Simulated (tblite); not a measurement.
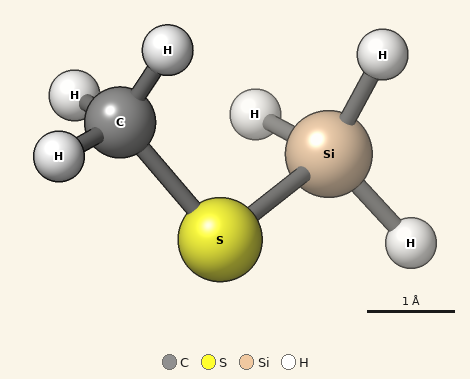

Fig. 1: The input geometry (ball-and-stick view, seen at a tilt). Bond lengths as drawn: C–H 1.08 to 1.09 Å, C–S 1.82 Å, H–Si 1.45 to 1.46 Å and S–Si 2.14 Å.

Frequency calculation, with input and output: CH6SSi

System: CH6SSi (methylsulfanylsilane).
Method: GFN2-xTB harmonic vibrations, gas phase (tblite 0.8.0).

### The program's output
```
mode    cm-1     km/mol
  1     110.2      0.25
  2     121.8      0.07
  3     185.0      1.00
  4     510.8     45.13
  5     535.7     52.74
  6     559.5     45.77
  7     721.3     19.70
  8     737.0    156.93
  9     768.0    438.79
 10     796.2    230.83
 11     946.1      0.21
 12     958.6      2.04
 13    1322.1      2.24
 14    1453.3      3.99
 15    1460.8      7.62
 16    2282.8    327.19
 17    2299.9    145.17
 18    2386.4    216.78
 19    3028.6      5.63
 20    3032.9     11.18
 21    3059.8      1.75
ZPE 163.151  H(298)-E 181.138  G(298)-E 87.395 kJ/mol  S 314.42 J/(mol K)
```

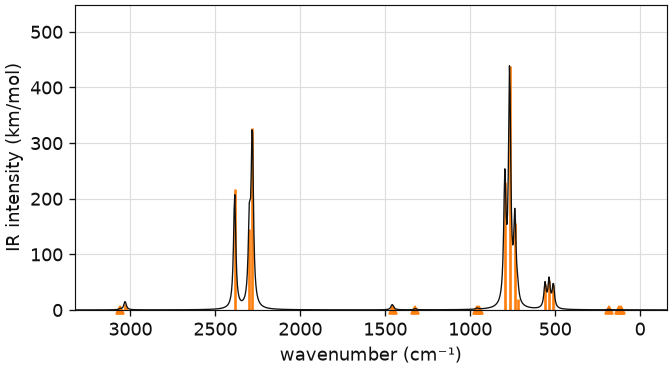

Fig. 2: Harmonic infrared spectrum, unscaled: sticks (degenerate modes added up, dark ones marked on the axis) with a Lorentzian envelope of 16 cm⁻¹ full width, scaled to the tallest stick. 21 modes from 110 to 3060 cm⁻¹, none imaginary. The strongest line is at 768 cm⁻¹ (439 km/mol).

This output came from the following input.

### Input file
```
{"job": {"kind": "ir", "xc": "GFN2-xTB", "basis": "xTB"}, "charge": 0, "multiplicity": 1}
C      1.518858    -0.140748     0.107829
S      0.249323    -0.347385    -1.182006
Si    -1.509697     0.133826    -0.060319
H      2.474808    -0.371933    -0.349870
H      1.515990     0.885178     0.462894
H      1.323283    -0.827476     0.925502
H     -1.594545    -0.795599     1.062143
H     -2.579989    -0.023725    -1.025473
H     -1.370907     1.499849     0.436180
```

The first line tells a small driver script what to run in tblite; the rest is the geometry in Å.

Launch command:
```bash
OMP_NUM_THREADS=1 python <driver script> task.json out
```

### Results in brief

| quantity | value |
| --- | --- |
| outcome | converged |
| total energy | −277.3895 eV |
| zero-point energy | 38.9940 kcal/mol |
| hardware | 1 CPU thread, shared host |
| peak memory | 0.19 GiB |

The GFN2-xTB harmonic vibrations run behind this (9 atoms in its input) took 0.14 s (wall time) on one thread of Intel Xeon 6975P-C. The machine was shared with other jobs.
